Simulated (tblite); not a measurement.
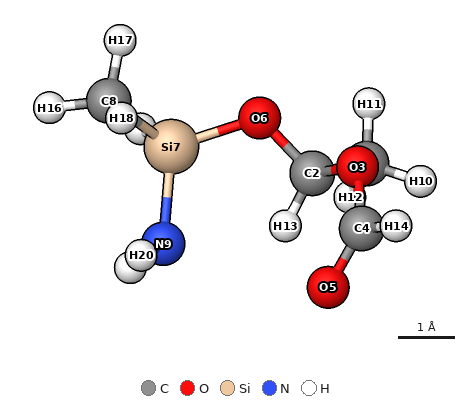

The structure as given in the input (ball-and-stick view, seen at an oblique angle; atoms are numbered from 1 in the order of the input).

# Geometry relaxation of C$_{4}$H$_{11}$NO$_{3}$Si

- system: C$_{4}$H$_{11}$NO$_{3}$Si
- method: GFN2-xTB geometry optimisation, gas phase (tblite 0.8.0)

It belongs to a series of runs on one base structure; here: constitutional isomer.

Input file
```
{"job": {"kind": "relax", "xc": "GFN2-xTB", "basis": "xTB"}, "charge": 0, "multiplicity": 1}
C      2.073600     1.615000    -0.086700
C      1.143300     0.405800    -0.134300
O      2.037600    -0.714000    -0.115200
C      2.019500    -1.545500    -1.231200
O      1.273700    -1.381600    -2.214700
O      0.324900     0.329400     0.979900
Si    -1.334700     0.372100     0.662300
C     -2.284800    -0.923300     1.633900
N     -1.683700     0.077600    -1.065600
H      3.024900     1.296100    -0.526400
H      2.235500     1.896100     0.983400
H      1.648500     2.472800    -0.654900
H      0.536000     0.473200    -1.019600
H      2.693300    -2.426600    -1.257100
H     -1.924500     1.679300     1.048600
H     -3.379600    -0.733300     1.643600
H     -1.948500    -0.829400     2.694500
H     -2.036000    -1.955300     1.298500
H     -2.371300     0.792800    -1.423100
H     -2.053000    -0.890700    -1.219100
```

The first line tells a small driver script what to run in tblite; the rest is the geometry in Å.

Run as:
```bash
OMP_NUM_THREADS=1 python <driver script> task.json out
```

Log
```
step      E/eV     max force
  0    -845.07439    3.463
  1    -845.40715    3.815
  2    -845.57542    1.635
  3    -845.66016    0.991
  4    -845.75166    0.576
  5    -845.78664    0.519
  6    -845.82425    0.354
  7    -845.84317    0.281
  8    -845.85662    0.204
  9    -845.86430    0.191
 10    -845.87310    0.282
 11    -845.88301    0.272
 12    -845.89163    0.193
 13    -845.89697    0.221
 14    -845.90082    0.223
 15    -845.90526    0.197
 16    -845.91031    0.215
 17    -845.91534    0.186
 18    -845.92055    0.178
 19    -845.92695    0.184
 20    -845.93511    0.230
 21    -845.94381    0.251
 22    -845.95094    0.192
 23    -845.95672    0.189
 24    -845.96322    0.191
 25    -845.97097    0.218
 26    -845.97877    0.219
 27    -845.98635    0.176
 28    -845.99447    0.192
 29    -846.00273    0.225
 30    -846.00852    0.247
 31    -846.01339    0.203
 32    -846.01691    0.157
 33    -846.02172    0.160
 34    -846.02545    0.183
 35    -846.03252    0.200
 36    -846.03977    0.193
 37    -846.04706    0.192
 38    -846.05423    0.179
 39    -846.05958    0.172
 40    -846.06342    0.159
 41    -846.06596    0.175
 42    -846.06863    0.172
 43    -846.07215    0.111
 44    -846.07877    0.190
 45    -846.08281    0.242
 46    -846.09176    0.211
 47    -846.09936    0.270
 48    -846.10482    0.152
 49    -846.10840    0.184
 50    -846.10967    0.401
 51    -846.11444    0.238
 52    -846.11772    0.121
 53    -846.12010    0.128
 54    -846.12216    0.167
 55    -846.12506    0.174
 56    -846.12858    0.173
 57    -846.13160    0.103
 58    -846.13357    0.103
 59    -846.13510    0.114
 60    -846.13653    0.089
 61    -846.13782    0.111
 62    -846.13866    0.111
 63    -846.13982    0.102
 64    -846.14280    0.118
 65    -846.14452    0.107
 66    -846.14605    0.076
 67    -846.14708    0.074
 68    -846.14829    0.095
 69    -846.14958    0.098
 70    -846.15075    0.072
 71    -846.15168    0.076
 72    -846.15271    0.132
 73    -846.15391    0.101
 74    -846.15521    0.182
 75    -846.15642    0.087
 76    -846.15759    0.084
 77    -846.15833    0.079
 78    -846.15980    0.082
 79    -846.16078    0.072
 80    -846.16150    0.059
 81    -846.16200    0.051
 82    -846.16253    0.048
 83    -846.16310    0.074
 84    -846.16377    0.084
 85    -846.16456    0.073
 86    -846.16547    0.070
 87    -846.16641    0.063
 88    -846.16717    0.053
 89    -846.16774    0.083
 90    -846.16840    0.120
 91    -846.16930    0.107
 92    -846.17022    0.139
 93    -846.17089    0.068
 94    -846.17141    0.059
 95    -846.17200    0.073
 96    -846.17288    0.073
 97    -846.17347    0.045
 98    -846.17394    0.044
 99    -846.17433    0.049
100    -846.17488    0.056
101    -846.17549    0.059
102    -846.17603    0.072
103    -846.17647    0.065
104    -846.17688    0.056
105    -846.17727    0.053
106    -846.17766    0.053
107    -846.17805    0.070
108    -846.17846    0.062
109    -846.17891    0.057
110    -846.17933    0.053
111    -846.17970    0.050
112    -846.18010    0.064
113    -846.18056    0.056
114    -846.18096    0.050
115    -846.18120    0.028
116    -846.18134    0.031
117    -846.18146    0.032
118    -846.18162    0.037
119    -846.18176    0.036
120    -846.18187    0.025
121    -846.18196    0.020
122    -846.18205    0.018
123    -846.18212    0.020
124    -846.18216    0.011
125    -846.18219    0.013
126    -846.18223    0.016
127    -846.18231    0.018
128    -846.18240    0.022
129    -846.18247    0.019
130    -846.18252    0.013
131    -846.18255    0.014
132    -846.18259    0.016
133    -846.18263    0.016
134    -846.18266    0.010
135    -846.18268    0.010
```

Trajectory as extended XYZ (Å, eV, eV/Å), 5 of the 136 frames kept, from step=0 to step=135
```
20
Properties=species:S:1:pos:R:3:forces:R:3 step=0 energy=-845.07439
C     2.0736    1.6150   -0.0867    0.0340   0.8100   0.5160
C     1.1433    0.4058   -0.1343    0.9370   0.4280   0.6820
O     2.0376   -0.7140   -0.1152   -0.2450  -2.1600  -2.2790
C     2.0195   -1.5455   -1.2312   -2.4320   1.4220  -1.4770
O     1.2737   -1.3816   -2.2147    2.0190  -0.2240   2.8050
O     0.3249    0.3294    0.9799   -1.3640  -0.0560  -0.7730
Si   -1.3347    0.3721    0.6623   -0.1150   0.1500  -0.5440
C    -2.2848   -0.9233    1.6339    0.2170  -0.5030   1.2110
N    -1.6837    0.0776   -1.0656   -1.0650   0.3170   0.6480
H     3.0249    1.2961   -0.5264   -0.1990   0.4030   0.1030
H     2.2355    1.8961    0.9834   -0.0640  -0.1190  -0.9360
H     1.6485    2.4728   -0.6549    0.3570  -0.6120   0.5360
H     0.5360    0.4732   -1.0196   -0.0210  -0.5540  -0.6730
H     2.6933   -2.4266   -1.2571    0.0210   0.7060   0.8210
H    -1.9245    1.6793    1.0486    0.5030  -0.1190  -0.1810
H    -3.3796   -0.7333    1.6436    0.9130  -0.3270  -0.2330
H    -1.9485   -0.8294    2.6945   -0.3780  -0.3410  -0.7210
H    -2.0360   -1.9553    1.2985   -0.4900   0.7400   0.3200
H    -2.3713    0.7928   -1.4231    0.9910  -1.3450   0.2570
H    -2.0530   -0.8907   -1.2191    0.3810   1.3840  -0.0790
20
Properties=species:S:1:pos:R:3:forces:R:3 step=34 energy=-846.02545
C     1.9606    1.6111    0.0699    0.0860   0.0880   0.0210
C     1.1530    0.3732   -0.2800   -0.0570   0.1740  -0.0060
O     2.0122   -0.7709   -0.2317   -0.0010   0.0040  -0.0280
C     1.9152   -1.6738   -1.1856    0.0810  -0.0970  -0.0390
O     1.3068   -1.6115   -2.2121   -0.1160   0.0590   0.0820
O     0.1676    0.1421    0.6436    0.0570  -0.0510   0.0710
Si   -1.4367    0.3956    0.5155   -0.0630  -0.1180  -0.0680
C    -2.0816   -0.8857    1.7573   -0.0820  -0.0240  -0.0140
N    -1.8455    0.2899   -1.1605   -0.1220  -0.0270   0.0130
H     2.8652    1.6396   -0.5338   -0.0430   0.0470   0.0510
H     2.2194    1.5792    1.1257    0.0530  -0.0190  -0.0480
H     1.3602    2.4982   -0.1203    0.0310  -0.0770   0.0000
H     0.7248    0.4638   -1.2886    0.0490  -0.0940  -0.0270
H     2.5302   -2.5419   -0.8916    0.0830  -0.0370  -0.0380
H    -1.7844    1.7672    0.8692    0.0150   0.1260   0.0200
H    -3.1601   -0.8290    1.8525   -0.0530   0.0380   0.0380
H    -1.6504   -0.7231    2.7409   -0.0330   0.0210  -0.0350
H    -1.8383   -1.9047    1.4674    0.0400   0.0210  -0.0520
H    -2.6399    0.7976   -1.5184    0.0150  -0.0900   0.0690
H    -1.7835   -0.6062   -1.6225    0.0610   0.0550  -0.0100
20
Properties=species:S:1:pos:R:3:forces:R:3 step=68 energy=-846.14829
C     1.9601    1.6391    0.1502    0.0200  -0.0190  -0.0010
C     1.2208    0.4047   -0.3409   -0.0150   0.0120   0.0030
O     2.1760   -0.6639   -0.4340    0.0250   0.0070   0.0390
C     1.8380   -1.7116   -1.1625   -0.0140   0.0140  -0.0250
O     0.8441   -1.8508   -1.8115   -0.0210   0.0060   0.0150
O     0.2402    0.0160    0.5345    0.0110   0.0020   0.0390
Si   -1.3526    0.3786    0.4763   -0.0320  -0.0890  -0.0130
C    -2.1258   -0.8208    1.7236   -0.0110   0.0030  -0.0020
N    -1.8737    0.2638   -1.1633    0.0320   0.0150  -0.0210
H     2.7879    1.8668   -0.5145    0.0010  -0.0040   0.0020
H     2.3386    1.4458    1.1501    0.0060   0.0140  -0.0060
H     1.2708    2.4778    0.1803   -0.0030  -0.0400  -0.0030
H     0.8050    0.5654   -1.3464   -0.0240   0.0290   0.0010
H     2.6491   -2.4614   -1.1014   -0.0520   0.0480   0.0030
H    -1.5878    1.7817    0.8365    0.0470   0.0160   0.0030
H    -3.1979   -0.6476    1.7583    0.0280  -0.0320   0.0400
H    -1.7368   -0.6836    2.7275   -0.0090   0.0100  -0.0320
H    -1.9669   -1.8614    1.4493    0.0050   0.0510  -0.0030
H    -2.8556    0.3121   -1.3740   -0.0340   0.0180  -0.0200
H    -1.4388   -0.4401   -1.7412    0.0400  -0.0610  -0.0180
20
Properties=species:S:1:pos:R:3:forces:R:3 step=101 energy=-846.17549
C     2.0042    1.6459    0.2006    0.0050  -0.0090  -0.0020
C     1.1978    0.4615   -0.3062   -0.0150   0.0260   0.0130
O     2.1084   -0.6379   -0.4866   -0.0230   0.0390   0.0380
C     1.6822   -1.6697   -1.1852    0.0300   0.0330  -0.0340
O     0.6302   -1.7942   -1.7401   -0.0080   0.0100   0.0050
O     0.2386    0.0879    0.5981   -0.0040  -0.0050  -0.0300
Si   -1.3733    0.3549    0.4407    0.0430   0.0220  -0.0280
C    -2.1040   -0.8125    1.7388    0.0080  -0.0060  -0.0010
N    -1.7520    0.1395   -1.2253   -0.0060   0.0010   0.0150
H     2.8029    1.8798   -0.4962    0.0040   0.0110   0.0050
H     2.4247    1.4021    1.1718    0.0170  -0.0150  -0.0040
H     1.3378    2.4967    0.3042    0.0160   0.0030  -0.0160
H     0.7470    0.6838   -1.2856    0.0080  -0.0120   0.0340
H     2.4858   -2.4271   -1.2100   -0.0280  -0.0320   0.0120
H    -1.6717    1.7689    0.7038    0.0080  -0.0080   0.0100
H    -3.1751   -0.6671    1.8259   -0.0220   0.0090  -0.0230
H    -1.6711   -0.6465    2.7189    0.0170   0.0090   0.0190
H    -1.9290   -1.8510    1.4747   -0.0120  -0.0390   0.0110
H    -2.7017    0.2181   -1.5449   -0.0450  -0.0160  -0.0090
H    -1.2868   -0.6224   -1.7007    0.0080  -0.0200  -0.0150
20
Properties=species:S:1:pos:R:3:forces:R:3 step=135 energy=-846.18268
C     2.0578    1.6456    0.2212   -0.0020  -0.0020   0.0010
C     1.2062    0.4968   -0.2948    0.0010   0.0020  -0.0010
O     2.0797   -0.6352   -0.4652    0.0060   0.0050  -0.0040
C     1.6431   -1.6359   -1.2002    0.0040   0.0020   0.0020
O     0.6174   -1.7024   -1.8124   -0.0030   0.0030  -0.0050
O     0.2297    0.1484    0.5983    0.0010   0.0030  -0.0030
Si   -1.3883    0.3523    0.4185    0.0020   0.0000  -0.0040
C    -2.0997   -0.8072    1.7367    0.0000   0.0000   0.0000
N    -1.7893    0.0719   -1.2318   -0.0030   0.0020   0.0010
H     2.8491    1.8717   -0.4871    0.0000  -0.0090   0.0050
H     2.4927    1.3644    1.1760   -0.0020   0.0010  -0.0010
H     1.4245    2.5169    0.3563   -0.0020  -0.0060  -0.0010
H     0.7734    0.7361   -1.2771   -0.0040  -0.0010   0.0040
H     2.4007   -2.4392   -1.1870    0.0040  -0.0030  -0.0020
H    -1.7189    1.7628    0.6589   -0.0020  -0.0010   0.0000
H    -3.1735   -0.6699    1.8120   -0.0020   0.0000   0.0040
H    -1.6737   -0.6194    2.7164   -0.0020   0.0070   0.0010
H    -1.9164   -1.8503    1.4931   -0.0010  -0.0040   0.0080
H    -2.7530    0.0504   -1.5197    0.0030  -0.0010  -0.0030
H    -1.2664   -0.6471   -1.7153    0.0030   0.0030  -0.0020
```

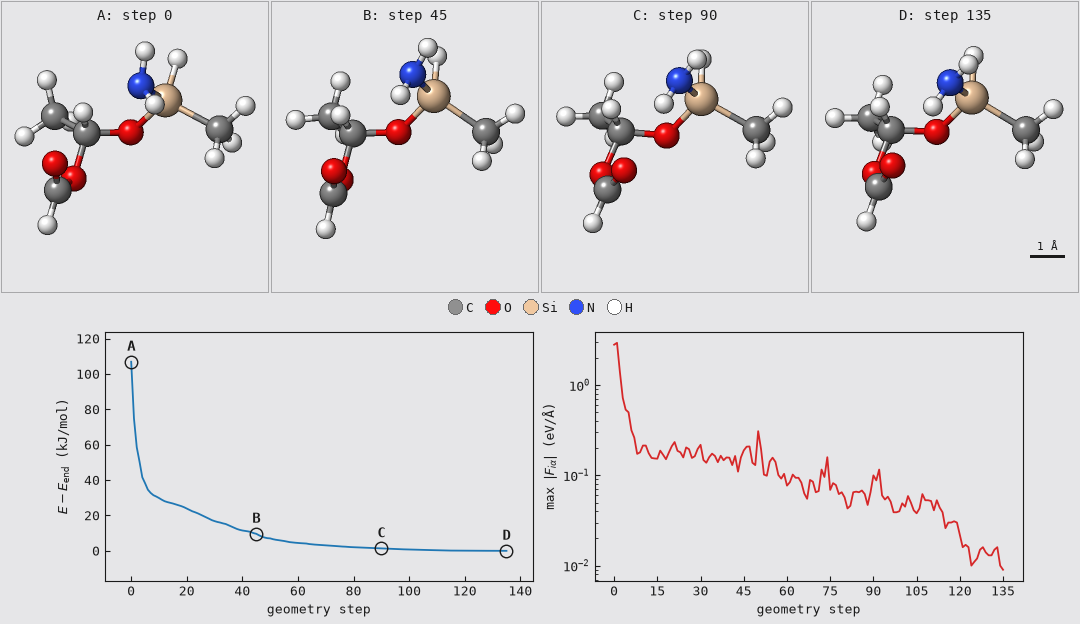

Frames of the relaxation (ball-and-stick view, seen at a tilt) above the curves, on which the letters mark them (steps are counted from 0).

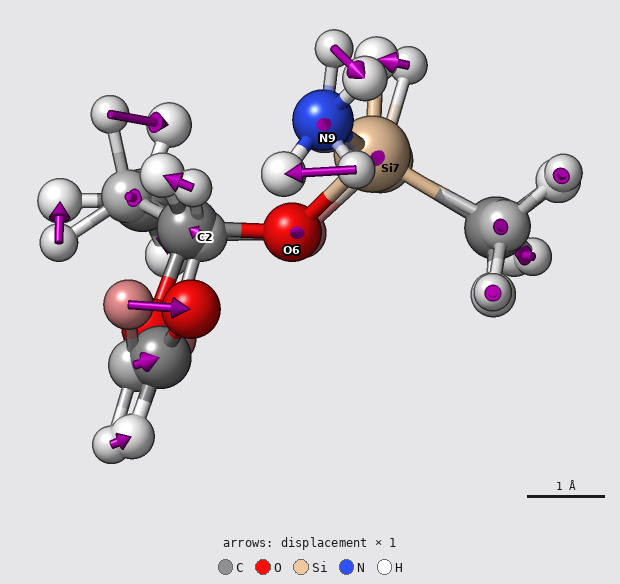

Start (faint) and end (solid) with the displacements as pink arrows, at true length (ball-and-stick view, seen at a tilt). The two geometries are laid on each other by the best rigid fit. Over 135 geometry steps the energy falls by 106.9 kJ/mol. Largest force component: 2.8 eV/Å at the start, 0.009 eV/Å at the end. The atom that moves furthest after the best rigid fit is H12 (1.03 Å). Largest moves by element: H 1.03 Å, O 0.84 Å, C 0.39 Å, Si 0.25 Å, N 0.20 Å. Among the contacts that change: O3–C4 1.392 → 1.316 Å, Si7–N9 1.787 → 1.721 Å, O6–Si7 1.690 → 1.641 Å, C4–O5 1.245 → 1.196 Å. Among the angles that change: C8–Si7–N9 106.7° → 118.7°, C2–O6–Si7 115.3° → 126.9°, O3–C4–H14 119.0° → 108.6°. (Atoms are counted from 1 in the order of the input.)

Key numbers

| quantity | value |
| --- | --- |
| outcome | converged |
| total energy | −846.1827 eV |
| hardware | 1 CPU thread, shared host |
| wall time | 1.2 s |
| peak memory | 0.18 GiB |

Hardware: one thread of Arm Neoverse V1. The machine was shared with other jobs.
